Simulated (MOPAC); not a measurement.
# CH$_{7}$N$_{2}$Si: single-point calculation

The run: single-point calculation of CH$_{7}$N$_{2}$Si, multiplicity 2, SMILES C[Si](N)N. Method and program: PM7, ROHF, dispersion built in (MOPAC 23.2.5).

The geometry was optimised with PM7.

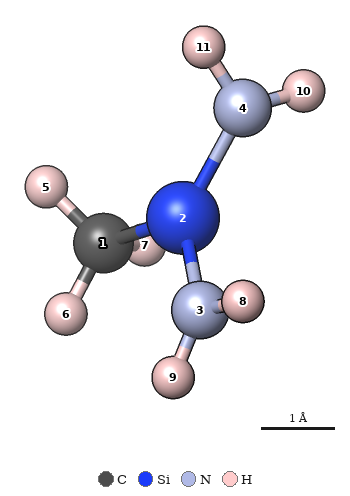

Fig. 1: The structure (ball-and-stick view, seen at a tilt; atoms are numbered from 1 in the order of the input). Bond lengths as drawn: C–H 1.11 Å, C–Si 1.83 Å, H–N 1.00 to 1.01 Å and N–Si 1.73 to 1.75 Å.

Key numbers

```json
{"quantity": "outcome", "value": "converged"}
{"quantity": "heat of formation", "value": "−25.45 kcal/mol"}
{"quantity": "basis functions", "value": "28"}
{"quantity": "dipole moment", "value": "0.47 D"}
{"quantity": "hardware", "value": "1 thread of Intel Xeon @ 2.50GHz (Skylake/Cascade Lake), 192 GiB of memory available, shared host"}
{"quantity": "peak memory", "value": "0.072 GiB"}
```

Remarks

MOPAC's energies along a path are heats of formation.

The input (mol.mop)
```
doublet rhf 1scf pm7 aux(precision=9) threads=1
energy of CH7N2Si

C     -0.685259 +1     1.436459 +1    -0.305994 +1
Si     0.212103 +1    -0.125680 +1     0.040910 +1
N      0.178542 +1    -0.725593 +1     1.659548 +1
N      1.107402 +1    -1.062421 +1    -1.128021 +1
H     -0.035847 +1     2.172455 +1    -0.818296 +1
H     -1.053651 +1     1.918117 +1     0.619217 +1
H     -1.563728 +1     1.271733 +1    -0.958901 +1
H      0.649805 +1    -1.575132 +1     1.926565 +1
H     -0.327725 +1    -0.313293 +1     2.420967 +1
H      0.618765 +1    -1.656418 +1    -1.780741 +1
H      1.925164 +1    -0.668645 +1    -1.568570 +1
```

Launch command:
```bash
mopac mol.mop
```

Output
```
MOPAC v23.2.5
PM7 CALCULATION RESULTS

 *  PM7        - The PM7 Hamiltonian to be used
 *  DOUBLET    - SPIN STATE DEFINED AS A DOUBLET
 *  RHF        - RESTRICTED HARTREE-FOCK CALCULATION
 *  1SCF       - DO 1 SCF AND THEN STOP
 *  THREADS=1  - MULTI-THREADING NOT USED
 *  AUX        - OUTPUT AUXILIARY INFORMATION
doublet rhf 1scf pm7 aux(precision=9) threads=1
 energy of CH7N2Si

   ATOM   CHEMICAL          X               Y               Z
  NUMBER   SYMBOL      (ANGSTROMS)     (ANGSTROMS)     (ANGSTROMS)

     1       C         -0.68525900  *   1.43645900  *  -0.30599400  *
     2      Si          0.21210300  *  -0.12568000  *   0.04091000  *
     3       N          0.17854200  *  -0.72559300  *   1.65954800  *
     4       N          1.10740200  *  -1.06242100  *  -1.12802100  *
     5       H         -0.03584700  *   2.17245500  *  -0.81829600  *
     6       H         -1.05365100  *   1.91811700  *   0.61921700  *
     7       H         -1.56372800  *   1.27173300  *  -0.95890100  *
     8       H          0.64980500  *  -1.57513200  *   1.92656500  *
     9       H         -0.32772500  *  -0.31329300  *   2.42096700  *
    10       H          0.61876500  *  -1.65641800  *  -1.78074100  *
    11       H          1.92516400  *  -0.66864500  *  -1.56857000  *

          CARTESIAN COORDINATES

    NO.       ATOM           X           Y           Z

     1         C         -0.6853      1.4365     -0.3060
     2        Si          0.2121     -0.1257      0.0409
     3         N          0.1785     -0.7256      1.6595
     4         N          1.1074     -1.0624     -1.1280
     5         H         -0.0358      2.1725     -0.8183
     6         H         -1.0537      1.9181      0.6192
     7         H         -1.5637      1.2717     -0.9589
     8         H          0.6498     -1.5751      1.9266
     9         H         -0.3277     -0.3133      2.4210
    10         H          0.6188     -1.6564     -1.7807
    11         H          1.9252     -0.6686     -1.5686

           Empirical Formula: C H7 N2 Si  =    11 atoms

      MOLECULAR POINT GROUP   :   C1

 DOUBLET STATE CALCULATION

      THERE ARE   12 DOUBLY FILLED LEVELS

      RHF CALCULATION, NO. OF DOUBLY OCCUPIED LEVELS = 12

                       NO. OF SINGLY OCCUPIED LEVELS =    1

 -------------------------------------------------------------------------------
 doublet rhf 1scf pm7 aux(precision=9) threads=1
 energy of CH7N2Si

     1SCF WAS SPECIFIED, SO BFGS WAS NOT USED
     SCF FIELD WAS ACHIEVED

                              PM7 CALCULATION

          FINAL HEAT OF FORMATION =        -25.45270 KCAL/MOL =    -106.49411 KJ/MOL

          COSMO AREA              =        116.41 SQUARE ANGSTROMS
          COSMO VOLUME            =        103.74 CUBIC ANGSTROMS

          IONIZATION POTENTIAL    =          8.025566 EV          STATE:   1 DOUBLET A
          HOMO (SOMO) LUMO (EV)   =       -9.423 ( -4.312)  1.945
          NO. OF FILLED LEVELS    =         12
          AND NO. OF OPEN LEVELS  =          1
          MOLECULAR WEIGHT        =         75.1652         POINT GROUP:  C1

          MOLECULAR DIMENSIONS (Angstroms)

            Atom       Atom       Distance
            H     8    H     5     4.69561
            H     6    H    11     4.34296
            H     9    H    10     1.86189

          SCF CALCULATIONS        =          1

          WALL-CLOCK TIME         =      0.012 SECONDS
          COMPUTATION TIME        =      0.013 SECONDS

   ATOM   CHEMICAL          X               Y               Z
  NUMBER   SYMBOL      (ANGSTROMS)     (ANGSTROMS)     (ANGSTROMS)

     1       C         -0.68525900  *   1.43645900  *  -0.30599400  *
     2      Si          0.21210300  *  -0.12568000  *   0.04091000  *
     3       N          0.17854200  *  -0.72559300  *   1.65954800  *
     4       N          1.10740200  *  -1.06242100  *  -1.12802100  *
     5       H         -0.03584700  *   2.17245500  *  -0.81829600  *
     6       H         -1.05365100  *   1.91811700  *   0.61921700  *
     7       H         -1.56372800  *   1.27173300  *  -0.95890100  *
     8       H          0.64980500  *  -1.57513200  *   1.92656500  *
     9       H         -0.32772500  *  -0.31329300  *   2.42096700  *
    10       H          0.61876500  *  -1.65641800  *  -1.78074100  *
    11       H          1.92516400  *  -0.66864500  *  -1.56857000  *

                             CARTESIAN COORDINATES

   1    C       -0.685259000     1.436459000    -0.305994000
   2   Si        0.212103000    -0.125680000     0.040910000
   3    N        0.178542000    -0.725593000     1.659548000
   4    N        1.107402000    -1.062421000    -1.128021000
   5    H       -0.035847000     2.172455000    -0.818296000
   6    H       -1.053651000     1.918117000     0.619217000
   7    H       -1.563728000     1.271733000    -0.958901000
   8    H        0.649805000    -1.575132000     1.926565000
   9    H       -0.327725000    -0.313293000     2.420967000
  10    H        0.618765000    -1.656418000    -1.780741000
  11    H        1.925164000    -0.668645000    -1.568570000

           Empirical Formula: C H7 N2 Si  =    11 atoms

      MOLECULAR POINT GROUP   :   C1

                  EIGENVALUES
 -35.69805 -34.73401 -24.67176 -16.88043 -16.15701 -15.15104 -14.27071 -13.55960
 -13.28028 -12.06733 -10.49700  -9.42322  -4.31181   1.94532   2.26415   4.57317
   5.91611   6.06676   6.14427   7.10622   7.26504   7.38091   8.04930  22.46542
  22.65833  22.86832  24.16064  24.37106

              NET ATOMIC CHARGES AND DIPOLE CONTRIBUTIONS

  ATOM NO.   TYPE          CHARGE      No. of ELECS.   s-Pop       p-Pop       d-Pop
    1          C          -0.524365        4.5244     1.03022     3.49414
    2         Si           0.212488        3.7875     0.63911     2.88516     0.26324
    3          N          -0.593296        5.5933     1.51292     4.08038
    4          N          -0.686684        5.6867     1.54656     4.14013
    5          H           0.160463        0.8395     0.83954
    6          H           0.159726        0.8403     0.84027
    7          H           0.160124        0.8399     0.83988
    8          H           0.285255        0.7147     0.71474
    9          H           0.281872        0.7181     0.71813
   10          H           0.272091        0.7279     0.72791
   11          H           0.272326        0.7277     0.72767
 DIPOLE           X         Y         Z       TOTAL
 POINT-CHG.    -0.484     0.328     0.449     0.737
 HYBRID         0.141    -0.275    -0.125     0.334
 SUM           -0.343     0.053     0.324     0.475

          ATOMIC ORBITAL ELECTRON POPULATIONS

     Atom    s        px        py        pz      x^2-y^2     xz        z^2       yz        xy
    1  C   1.03022   1.16000   1.17663   1.15752
    2 Si   0.63911   1.16550   0.97951   0.74014   0.03243   0.05153   0.07424   0.06271   0.04234
    3  N   1.51292   1.49773   1.32893   1.25372
    4  N   1.54656   1.28246   1.45522   1.40245
    5  H   0.83954
    6  H   0.84027
    7  H   0.83988
    8  H   0.71474
    9  H   0.71813
   10  H   0.72791
   11  H   0.72767

 *                    *
 * JOB ENDED NORMALLY *
 *                    *

 TOTAL JOB TIME:             0.02 SECONDS

 == MOPAC DONE ==
```
